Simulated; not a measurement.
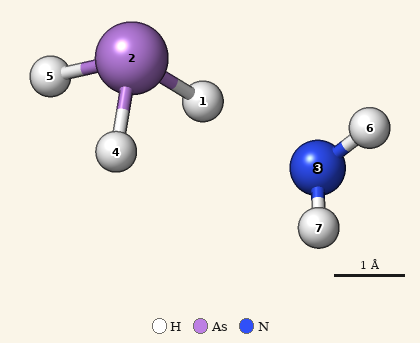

Figure 1. The starting structure (ball-and-stick view, seen at a tilt; atoms are numbered from 1 in the order of the input).

Molecular dynamics of AsNH$_{5}$ (part 1 of 4)

AsNH$_{5}$, multiplicity 2, computed with UKS B3LYP/def2-SVP.

It belongs to a series of runs on one base structure; here: dynamics from the highest image of the converged band. Figures and captions count atoms from 1; the log counts them from 0 in places.

## The input
```yaml
crystal:
  periodic: [false, false, false]
  atoms:
    - { symbol: H, position_ang: [0.098879, 0.460953, -0.041008] }
    - { symbol: As, position_ang: [0.105412, 0.95655, -1.502121] }
    - { symbol: "N", position_ang: [-0.330414, -0.481333, 1.784306] }
    - { symbol: H, position_ang: [0.252079, -0.464421, -2.053528] }
    - { symbol: H, position_ang: [1.621099, 1.161646, -1.48186] }
    - { symbol: H, position_ang: [-1.319637, -0.181193, 1.85963] }
    - { symbol: H, position_ang: [-0.427416, -1.452104, 1.434584] }
magnetization:
  spin_polarized: true
  initial_magnetization: 1
basis:
  gaussian: { orbitals: def2-SVP }
hamiltonian:
  xc: b3lyp
md:
  timestep: 0.5
  n_steps: 200
  ensemble: nve
  temperature: 300.0
  initial_velocities: maxwell_boltzmann
  seed: 2723
```

Run on 2 threads of Arm Neoverse V1, 24 GiB of memory available, shared host.

Launch command:
```bash
dft run input.yaml --threads 2 --pin off --max-ram 3072MiB --backend cpu --events-out ev --progress --plain --runs-dir out
```

## The program's output
```
Engine: dft, aarch64-unknown-linux-gnu
Functional definition: B3LYP
  parameter a0 = 0.2
  parameter ax = 0.72
  parameter ac = 0.81
  exchange = (1 - a0 - ax)*slater_x + ax*b88_x + a0*exact_x
  correlation = (1 - ac)*vwn_rpa_c + ac*lyp_c
771 factors; integrals over basis functions are off by at most 4.5e-4 eV
mean field evaluation 1: about -62388.3709 eV, gradient 4.7e1 eV
mean field evaluation 2: about -62209.8897 eV, gradient 1.0e2 eV
mean field evaluation 4: about -62401.2648 eV, gradient 1.5e1 eV
mean field evaluation 8: about -62402.8692 eV, gradient 3.1e-1 eV
mean field evaluation 16: about -62402.8772 eV, gradient 8.6e-4 eV
mean field -62402.87715910 eV, -2293.2634374076 hartree, gradient 7.6e-5 eV, S^2 0.753485; 0 other end points of the search recorded, 0 dependent functions left out
the calculation of the forces begins
reference -62402.87737677 eV, -2293.2634454067 hartree; 23, 22 occupied and 48, 49 virtual orbitals, 771 factors
md step     0: t =     0.00 fs  T =   300.0 K  F+E_penalty+E_count = -62402.87715910 eV  E_kin = 0.193890 eV  conserved = -62402.68326910 eV  (32 SCF iters)
these checks for a lower state are left out or cut short: starts, cluster_reference, orbital_swaps, neighbouring_geometries, increment
771 factors; integrals over basis functions are off by at most 4.2e-4 eV
mean field -62402.87360372 eV, -2293.2633067498 hartree, gradient 1.5e-5 eV, S^2 0.753517; 0 other end points of the search recorded, 0 dependent functions left out
the calculation of the forces begins
reference -62402.87382085 eV, -2293.2633147292 hartree; 23, 22 occupied and 48, 49 virtual orbitals, 771 factors
md step     1: t =     0.50 fs  T =   294.6 K  F+E_penalty+E_count = -62402.87360372 eV  E_kin = 0.190397 eV  conserved = -62402.68320657 eV  (34 SCF iters)
[... from here on the SCF iterations and repeated set-up lines of each step are left out, up to the last step ...]
md step     2: t =     1.00 fs  T =   280.5 K  F+E_penalty+E_count = -62402.86431294 eV  E_kin = 0.181255 eV  conserved = -62402.68305750 eV  (34 SCF iters)
md step     3: t =     1.50 fs  T =   261.1 K  F+E_penalty+E_count = -62402.85160700 eV  E_kin = 0.168733 eV  conserved = -62402.68287436 eV  (34 SCF iters)
md step     4: t =     2.00 fs  T =   240.8 K  F+E_penalty+E_count = -62402.83836767 eV  E_kin = 0.155659 eV  conserved = -62402.68270887 eV  (30 SCF iters)
md step     5: t =     2.50 fs  T =   223.7 K  F+E_penalty+E_count = -62402.82720836 eV  E_kin = 0.144606 eV  conserved = -62402.68260193 eV  (30 SCF iters)
md step     6: t =     3.00 fs  T =   212.4 K  F+E_penalty+E_count = -62402.81982068 eV  E_kin = 0.137244 eV  conserved = -62402.68257676 eV  (30 SCF iters)
md step     7: t =     3.50 fs  T =   207.3 K  F+E_penalty+E_count = -62402.81660480 eV  E_kin = 0.133969 eV  conserved = -62402.68263555 eV  (29 SCF iters)
md step     8: t =     4.00 fs  T =   207.1 K  F+E_penalty+E_count = -62402.81663635 eV  E_kin = 0.133877 eV  conserved = -62402.68275918 eV  (30 SCF iters)
md step     9: t =     4.50 fs  T =   209.0 K  F+E_penalty+E_count = -62402.81798726 eV  E_kin = 0.135080 eV  conserved = -62402.68290720 eV  (30 SCF iters)
md step    10: t =     5.00 fs  T =   209.4 K  F+E_penalty+E_count = -62402.81837801 eV  E_kin = 0.135353 eV  conserved = -62402.68302493 eV  (30 SCF iters)
md step    11: t =     5.50 fs  T =   205.8 K  F+E_penalty+E_count = -62402.81603736 eV  E_kin = 0.132978 eV  conserved = -62402.68305973 eV  (30 SCF iters)
md step    12: t =     6.00 fs  T =   197.3 K  F+E_penalty+E_count = -62402.81050200 eV  E_kin = 0.127515 eV  conserved = -62402.68298661 eV  (30 SCF iters)
md step    13: t =     6.50 fs  T =   185.9 K  F+E_penalty+E_count = -62402.80296550 eV  E_kin = 0.120134 eV  conserved = -62402.68283132 eV  (31 SCF iters)
md step    14: t =     7.00 fs  T =   175.1 K  F+E_penalty+E_count = -62402.79584804 eV  E_kin = 0.113178 eV  conserved = -62402.68266965 eV  (30 SCF iters)
md step    15: t =     7.50 fs  T =   168.7 K  F+E_penalty+E_count = -62402.79162792 eV  E_kin = 0.109039 eV  conserved = -62402.68258935 eV  (31 SCF iters)
md step    16: t =     8.00 fs  T =   168.5 K  F+E_penalty+E_count = -62402.79151734 eV  E_kin = 0.108883 eV  conserved = -62402.68263416 eV  (30 SCF iters)
md step    17: t =     8.50 fs  T =   173.4 K  F+E_penalty+E_count = -62402.79481239 eV  E_kin = 0.112039 eV  conserved = -62402.68277307 eV  (31 SCF iters)
md step    18: t =     9.00 fs  T =   180.2 K  F+E_penalty+E_count = -62402.79935697 eV  E_kin = 0.116434 eV  conserved = -62402.68292324 eV  (30 SCF iters)
md step    19: t =     9.50 fs  T =   185.3 K  F+E_penalty+E_count = -62402.80278261 eV  E_kin = 0.119776 eV  conserved = -62402.68300669 eV  (31 SCF iters)
md step    20: t =    10.00 fs  T =   186.8 K  F+E_penalty+E_count = -62402.80370825 eV  E_kin = 0.120717 eV  conserved = -62402.68299121 eV  (34 SCF iters)
md step    21: t =    10.50 fs  T =   184.7 K  F+E_penalty+E_count = -62402.80226941 eV  E_kin = 0.119374 eV  conserved = -62402.68289511 eV  (30 SCF iters)
md step    22: t =    11.00 fs  T =   181.2 K  F+E_penalty+E_count = -62402.79987635 eV  E_kin = 0.117111 eV  conserved = -62402.68276542 eV  (30 SCF iters)
md step    23: t =    11.50 fs  T =   179.3 K  F+E_penalty+E_count = -62402.79850562 eV  E_kin = 0.115853 eV  conserved = -62402.68265227 eV  (29 SCF iters)
md step    24: t =    12.00 fs  T =   181.5 K  F+E_penalty+E_count = -62402.79991560 eV  E_kin = 0.117323 eV  conserved = -62402.68259238 eV  (30 SCF iters)
md step    25: t =    12.50 fs  T =   189.5 K  F+E_penalty+E_count = -62402.80505273 eV  E_kin = 0.122449 eV  conserved = -62402.68260342 eV  (30 SCF iters)
md step    26: t =    13.00 fs  T =   202.8 K  F+E_penalty+E_count = -62402.81375432 eV  E_kin = 0.131070 eV  conserved = -62402.68268473 eV  (29 SCF iters)
md step    27: t =    13.50 fs  T =   219.6 K  F+E_penalty+E_count = -62402.82475003 eV  E_kin = 0.141930 eV  conserved = -62402.68281975 eV  (29 SCF iters)
md step    28: t =    14.00 fs  T =   236.7 K  F+E_penalty+E_count = -62402.83592869 eV  E_kin = 0.152951 eV  conserved = -62402.68297776 eV  (29 SCF iters)
md step    29: t =    14.50 fs  T =   250.2 K  F+E_penalty+E_count = -62402.84483480 eV  E_kin = 0.161717 eV  conserved = -62402.68311753 eV  (28 SCF iters)
md step    30: t =    15.00 fs  T =   257.1 K  F+E_penalty+E_count = -62402.84933526 eV  E_kin = 0.166142 eV  conserved = -62402.68319298 eV  (33 SCF iters)
md step    31: t =    15.50 fs  T =   255.6 K  F+E_penalty+E_count = -62402.84833420 eV  E_kin = 0.165165 eV  conserved = -62402.68316920 eV  (33 SCF iters)
md step    32: t =    16.00 fs  T =   246.4 K  F+E_penalty+E_count = -62402.84229193 eV  E_kin = 0.159249 eV  conserved = -62402.68304265 eV  (33 SCF iters)
md step    33: t =    16.50 fs  T =   232.7 K  F+E_penalty+E_count = -62402.83324093 eV  E_kin = 0.150385 eV  conserved = -62402.68285615 eV  (28 SCF iters)
md step    34: t =    17.00 fs  T =   218.8 K  F+E_penalty+E_count = -62402.82410216 eV  E_kin = 0.141414 eV  conserved = -62402.68268839 eV  (28 SCF iters)
md step    35: t =    17.50 fs  T =   208.7 K  F+E_penalty+E_count = -62402.81747592 eV  E_kin = 0.134861 eV  conserved = -62402.68261524 eV  (29 SCF iters)
md step    36: t =    18.00 fs  T =   204.0 K  F+E_penalty+E_count = -62402.81449822 eV  E_kin = 0.131835 eV  conserved = -62402.68266364 eV  (29 SCF iters)
md step    37: t =    18.50 fs  T =   203.7 K  F+E_penalty+E_count = -62402.81443951 eV  E_kin = 0.131644 eV  conserved = -62402.68279542 eV  (29 SCF iters)
md step    38: t =    19.00 fs  T =   204.8 K  F+E_penalty+E_count = -62402.81527790 eV  E_kin = 0.132343 eV  conserved = -62402.68293536 eV  (29 SCF iters)
md step    39: t =    19.50 fs  T =   204.0 K  F+E_penalty+E_count = -62402.81483855 eV  E_kin = 0.131821 eV  conserved = -62402.68301751 eV  (28 SCF iters)
md step    40: t =    20.00 fs  T =   199.3 K  F+E_penalty+E_count = -62402.81180546 eV  E_kin = 0.128788 eV  conserved = -62402.68301722 eV  (28 SCF iters)
md step    41: t =    20.50 fs  T =   190.6 K  F+E_penalty+E_count = -62402.80613358 eV  E_kin = 0.123184 eV  conserved = -62402.68294946 eV  (28 SCF iters)
md step    42: t =    21.00 fs  T =   179.5 K  F+E_penalty+E_count = -62402.79884329 eV  E_kin = 0.115993 eV  conserved = -62402.68285065 eV  (27 SCF iters)
md step    43: t =    21.50 fs  T =   168.2 K  F+E_penalty+E_count = -62402.79146514 eV  E_kin = 0.108707 eV  conserved = -62402.68275857 eV  (28 SCF iters)
md step    44: t =    22.00 fs  T =   159.0 K  F+E_penalty+E_count = -62402.78544258 eV  E_kin = 0.102742 eV  conserved = -62402.68270056 eV  (33 SCF iters)
md step    45: t =    22.50 fs  T =   153.2 K  F+E_penalty+E_count = -62402.78168733 eV  E_kin = 0.098997 eV  conserved = -62402.68269002 eV  (27 SCF iters)
md step    46: t =    23.00 fs  T =   151.1 K  F+E_penalty+E_count = -62402.78035511 eV  E_kin = 0.097628 eV  conserved = -62402.68272739 eV  (29 SCF iters)
md step    47: t =    23.50 fs  T =   151.7 K  F+E_penalty+E_count = -62402.78083795 eV  E_kin = 0.098037 eV  conserved = -62402.68280122 eV  (29 SCF iters)
md step    48: t =    24.00 fs  T =   153.3 K  F+E_penalty+E_count = -62402.78195700 eV  E_kin = 0.099068 eV  conserved = -62402.68288872 eV  (29 SCF iters)
md step    49: t =    24.50 fs  T =   153.8 K  F+E_penalty+E_count = -62402.78234292 eV  E_kin = 0.099387 eV  conserved = -62402.68295601 eV  (28 SCF iters)
md step    50: t =    25.00 fs  T =   151.6 K  F+E_penalty+E_count = -62402.78097276 eV  E_kin = 0.098006 eV  conserved = -62402.68296698 eV  (28 SCF iters)
md step    51: t =    25.50 fs  T =   146.7 K  F+E_penalty+E_count = -62402.77773344 eV  E_kin = 0.094836 eV  conserved = -62402.68289732 eV  (28 SCF iters)
md step    52: t =    26.00 fs  T =   140.8 K  F+E_penalty+E_count = -62402.77376831 eV  E_kin = 0.091012 eV  conserved = -62402.68275624 eV  (27 SCF iters)
md step    53: t =    26.50 fs  T =   137.2 K  F+E_penalty+E_count = -62402.77129685 eV  E_kin = 0.088700 eV  conserved = -62402.68259698 eV  (28 SCF iters)
md step    54: t =    27.00 fs  T =   139.7 K  F+E_penalty+E_count = -62402.77277461 eV  E_kin = 0.090275 eV  conserved = -62402.68249939 eV  (28 SCF iters)
md step    55: t =    27.50 fs  T =   150.3 K  F+E_penalty+E_count = -62402.77967955 eV  E_kin = 0.097155 eV  conserved = -62402.68252421 eV  (29 SCF iters)
md step    56: t =    28.00 fs  T =   168.6 K  F+E_penalty+E_count = -62402.79160646 eV  E_kin = 0.108936 eV  conserved = -62402.68267038 eV  (29 SCF iters)
md step    57: t =    28.50 fs  T =   191.0 K  F+E_penalty+E_count = -62402.80628787 eV  E_kin = 0.123415 eV  conserved = -62402.68287305 eV  (29 SCF iters)
md step    58: t =    29.00 fs  T =   212.8 K  F+E_penalty+E_count = -62402.82056708 eV  E_kin = 0.137521 eV  conserved = -62402.68304603 eV  (29 SCF iters)
md step    59: t =    29.50 fs  T =   229.9 K  F+E_penalty+E_count = -62402.83170975 eV  E_kin = 0.148579 eV  conserved = -62402.68313085 eV  (35 SCF iters)
md step    60: t =    30.00 fs  T =   240.1 K  F+E_penalty+E_count = -62402.83831757 eV  E_kin = 0.155198 eV  conserved = -62402.68311941 eV  (35 SCF iters)
md step    61: t =    30.50 fs  T =   243.6 K  F+E_penalty+E_count = -62402.84049659 eV  E_kin = 0.157455 eV  conserved = -62402.68304129 eV  (35 SCF iters)
md step    62: t =    31.00 fs  T =   242.1 K  F+E_penalty+E_count = -62402.83943012 eV  E_kin = 0.156491 eV  conserved = -62402.68293899 eV  (35 SCF iters)
md step    63: t =    31.50 fs  T =   238.1 K  F+E_penalty+E_count = -62402.83672607 eV  E_kin = 0.153878 eV  conserved = -62402.68284790 eV  (35 SCF iters)
md step    64: t =    32.00 fs  T =   233.7 K  F+E_penalty+E_count = -62402.83384842 eV  E_kin = 0.151059 eV  conserved = -62402.68278919 eV  (35 SCF iters)
md step    65: t =    32.50 fs  T =   230.5 K  F+E_penalty+E_count = -62402.83176035 eV  E_kin = 0.148989 eV  conserved = -62402.68277156 eV  (30 SCF iters)
md step    66: t =    33.00 fs  T =   229.0 K  F+E_penalty+E_count = -62402.83076994 eV  E_kin = 0.147975 eV  conserved = -62402.68279509 eV  (33 SCF iters)
md step    67: t =    33.50 fs  T =   228.5 K  F+E_penalty+E_count = -62402.83053110 eV  E_kin = 0.147680 eV  conserved = -62402.68285076 eV  (30 SCF iters)
md step    68: t =    34.00 fs  T =   227.9 K  F+E_penalty+E_count = -62402.83019026 eV  E_kin = 0.147270 eV  conserved = -62402.68292073 eV  (30 SCF iters)
md step    69: t =    34.50 fs  T =   225.5 K  F+E_penalty+E_count = -62402.82868837 eV  E_kin = 0.145711 eV  conserved = -62402.68297696 eV  (30 SCF iters)
md step    70: t =    35.00 fs  T =   220.0 K  F+E_penalty+E_count = -62402.82520667 eV  E_kin = 0.142218 eV  conserved = -62402.68298847 eV  (30 SCF iters)
md step    71: t =    35.50 fs  T =   211.5 K  F+E_penalty+E_count = -62402.81963248 eV  E_kin = 0.136695 eV  conserved = -62402.68293789 eV  (30 SCF iters)
md step    72: t =    36.00 fs  T =   201.1 K  F+E_penalty+E_count = -62402.81279933 eV  E_kin = 0.129961 eV  conserved = -62402.68283848 eV  (29 SCF iters)
md step    73: t =    36.50 fs  T =   191.1 K  F+E_penalty+E_count = -62402.80625518 eV  E_kin = 0.123518 eV  conserved = -62402.68273739 eV  (29 SCF iters)
md step    74: t =    37.00 fs  T =   183.9 K  F+E_penalty+E_count = -62402.80153271 eV  E_kin = 0.118840 eV  conserved = -62402.68269306 eV  (29 SCF iters)
md step    75: t =    37.50 fs  T =   180.3 K  F+E_penalty+E_count = -62402.79927369 eV  E_kin = 0.116537 eV  conserved = -62402.68273626 eV  (29 SCF iters)
md step    76: t =    38.00 fs  T =   179.4 K  F+E_penalty+E_count = -62402.79878197 eV  E_kin = 0.115937 eV  conserved = -62402.68284482 eV  (29 SCF iters)
md step    77: t =    38.50 fs  T =   178.6 K  F+E_penalty+E_count = -62402.79836424 eV  E_kin = 0.115407 eV  conserved = -62402.68295684 eV  (28 SCF iters)
md step    78: t =    39.00 fs  T =   175.2 K  F+E_penalty+E_count = -62402.79626708 eV  E_kin = 0.113256 eV  conserved = -62402.68301058 eV  (34 SCF iters)
md step    79: t =    39.50 fs  T =   168.1 K  F+E_penalty+E_count = -62402.79161857 eV  E_kin = 0.108638 eV  conserved = -62402.68298018 eV  (28 SCF iters)
md step    80: t =    40.00 fs  T =   157.8 K  F+E_penalty+E_count = -62402.78484544 eV  E_kin = 0.101964 eV  conserved = -62402.68288145 eV  (28 SCF iters)
md step    81: t =    40.50 fs  T =   146.5 K  F+E_penalty+E_count = -62402.77744844 eV  E_kin = 0.094692 eV  conserved = -62402.68275626 eV  (28 SCF iters)
md step    82: t =    41.00 fs  T =   137.3 K  F+E_penalty+E_count = -62402.77137535 eV  E_kin = 0.088728 eV  conserved = -62402.68264730 eV  (29 SCF iters)
md step    83: t =    41.50 fs  T =   132.7 K  F+E_penalty+E_count = -62402.76835035 eV  E_kin = 0.085767 eV  conserved = -62402.68258383 eV  (29 SCF iters)
md step    84: t =    42.00 fs  T =   134.3 K  F+E_penalty+E_count = -62402.76939688 eV  E_kin = 0.086819 eV  conserved = -62402.68257788 eV  (29 SCF iters)
md step    85: t =    42.50 fs  T =   142.3 K  F+E_penalty+E_count = -62402.77462481 eV  E_kin = 0.091996 eV  conserved = -62402.68262864 eV  (29 SCF iters)
md step    86: t =    43.00 fs  T =   155.5 K  F+E_penalty+E_count = -62402.78323761 eV  E_kin = 0.100512 eV  conserved = -62402.68272520 eV  (29 SCF iters)
md step    87: t =    43.50 fs  T =   171.5 K  F+E_penalty+E_count = -62402.79370661 eV  E_kin = 0.110858 eV  conserved = -62402.68284865 eV  (27 SCF iters)
md step    88: t =    44.00 fs  T =   187.4 K  F+E_penalty+E_count = -62402.80408599 eV  E_kin = 0.121115 eV  conserved = -62402.68297132 eV  (28 SCF iters)
md step    89: t =    44.50 fs  T =   200.2 K  F+E_penalty+E_count = -62402.81246458 eV  E_kin = 0.129406 eV  conserved = -62402.68305884 eV  (32 SCF iters)
md step    90: t =    45.00 fs  T =   208.0 K  F+E_penalty+E_count = -62402.81750587 eV  E_kin = 0.134425 eV  conserved = -62402.68308046 eV  (28 SCF iters)
md step    91: t =    45.50 fs  T =   210.3 K  F+E_penalty+E_count = -62402.81891750 eV  E_kin = 0.135893 eV  conserved = -62402.68302443 eV  (27 SCF iters)
md step    92: t =    46.00 fs  T =   208.4 K  F+E_penalty+E_count = -62402.81760315 eV  E_kin = 0.134690 eV  conserved = -62402.68291365 eV  (27 SCF iters)
md step    93: t =    46.50 fs  T =   205.0 K  F+E_penalty+E_count = -62402.81528783 eV  E_kin = 0.132485 eV  conserved = -62402.68280286 eV  (27 SCF iters)
md step    94: t =    47.00 fs  T =   202.6 K  F+E_penalty+E_count = -62402.81367904 eV  E_kin = 0.130929 eV  conserved = -62402.68275047 eV  (26 SCF iters)
md step    95: t =    47.50 fs  T =   202.4 K  F+E_penalty+E_count = -62402.81359231 eV  E_kin = 0.130813 eV  conserved = -62402.68277928 eV  (27 SCF iters)
md step    96: t =    48.00 fs  T =   203.8 K  F+E_penalty+E_count = -62402.81460822 eV  E_kin = 0.131747 eV  conserved = -62402.68286083 eV  (27 SCF iters)
md step    97: t =    48.50 fs  T =   205.1 K  F+E_penalty+E_count = -62402.81549709 eV  E_kin = 0.132561 eV  conserved = -62402.68293635 eV  (27 SCF iters)
md step    98: t =    49.00 fs  T =   204.4 K  F+E_penalty+E_count = -62402.81509305 eV  E_kin = 0.132133 eV  conserved = -62402.68295958 eV  (28 SCF iters)
md step    99: t =    49.50 fs  T =   201.3 K  F+E_penalty+E_count = -62402.81299755 eV  E_kin = 0.130074 eV  conserved = -62402.68292387 eV  (28 SCF iters)
md step   100: t =    50.00 fs  T =   196.3 K  F+E_penalty+E_count = -62402.80970357 eV  E_kin = 0.126846 eV  conserved = -62402.68285764 eV  (28 SCF iters)
md step   101: t =    50.50 fs  T =   190.9 K  F+E_penalty+E_count = -62402.80619128 eV  E_kin = 0.123393 eV  conserved = -62402.68279848 eV  (28 SCF iters)
md step   102: t =    51.00 fs  T =   186.6 K  F+E_penalty+E_count = -62402.80335710 eV  E_kin = 0.120585 eV  conserved = -62402.68277191 eV  (28 SCF iters)
md step   103: t =    51.50 fs  T =   183.9 K  F+E_penalty+E_count = -62402.80161254 eV  E_kin = 0.118830 eV  conserved = -62402.68278292 eV  (28 SCF iters)
md step   104: t =    52.00 fs  T =   182.5 K  F+E_penalty+E_count = -62402.80078299 eV  E_kin = 0.117960 eV  conserved = -62402.68282275 eV  (27 SCF iters)
md step   105: t =    52.50 fs  T =   181.6 K  F+E_penalty+E_count = -62402.80022950 eV  E_kin = 0.117352 eV  conserved = -62402.68287778 eV  (29 SCF iters)
md step   106: t =    53.00 fs  T =   179.7 K  F+E_penalty+E_count = -62402.79906122 eV  E_kin = 0.116127 eV  conserved = -62402.68293452 eV  (29 SCF iters)
md step   107: t =    53.50 fs  T =   175.4 K  F+E_penalty+E_count = -62402.79636012 eV  E_kin = 0.113381 eV  conserved = -62402.68297919 eV  (29 SCF iters)
```

Cost: the B3LYP/def2-SVP dynamics run behind this (7 atoms in its input) needed 5.5 min of wall time on 2 threads of Arm Neoverse V1. The machine was shared, and the program was a development build.
